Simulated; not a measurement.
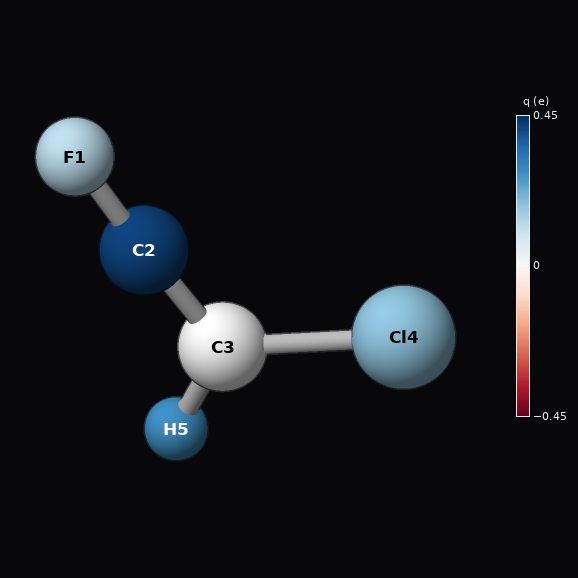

Atoms are coloured by their Mulliken charges. Charge +1, singlet. The geometry was computed by an optimisation with PBE0-D4/def2-TZVP. No frequency run is at hand to confirm it as a minimum. Properties computed with RKS PBE0-D4/def2-TZVP.

Give the Mulliken charges atom by atom.

```json
{"atom": "F1", "value (e)": "0.12"}
{"atom": "C2", "value (e)": "0.42"}
{"atom": "C3", "value (e)": "0.00"}
{"atom": "Cl4", "value (e)": "0.18"}
{"atom": "H5", "value (e)": "0.28"}
```

Mulliken values depend strongly on the basis set and can even reverse the polarity of a bond.

The PBE0-D4/def2-TZVP run behind this (5 atoms in its input) took 25 s on 2 threads of Intel Xeon Platinum 8259CL. The host was shared, and the program was a development build.
